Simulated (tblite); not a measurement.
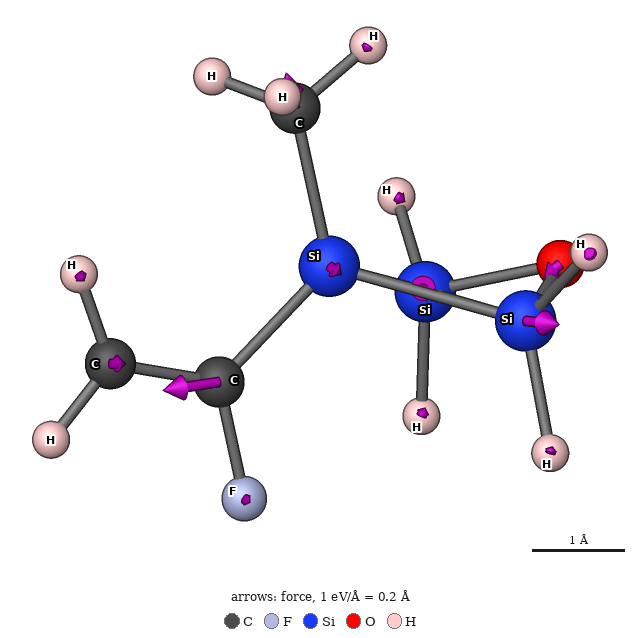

Starting geometry of C₃H₉FOSi₃ with the computed forces as purple arrows. The picture is a ball-and-stick view, seen at a tilt.

Level of theory: GFN2-xTB geometry optimisation, gas phase in tblite 0.8.0. 

What follows when this structure is relaxed?

Answer. It isn't relaxed: the largest force vector, on a C atom, is 3.47 eV/Å. The final displacements have little in common with the starting forces (cosine between the two patterns 0.28). After 74 geometry steps the energy has fallen by 24.8 kcal/mol. The largest moves after the best rigid fit, 0.69 Å, are those of O and H atoms. By element the largest moves are O 0.69 Å, H 0.68 Å, C 0.24 Å, Si 0.19 Å, F 0.05 Å. Among the contacts that change: Si–Si 2.495 → 2.832 Å, Si–Si 2.251 → 2.364 Å, C–Si 1.803 → 1.905 Å, C–Si 1.823 → 1.912 Å. Bond angles that change, for instance: Si–O–Si 96.6° → 116.9°, C–Si–C 118.7° → 106.0°, Si–Si–H 113.1° → 120.6°. Among other motions, torsion angles change about O–Si by about 30°, O–Si by about 30°, Si–Si by about 25°. Cost: 1.1 s on 1 thread of Arm Neoverse N1, on a shared host.
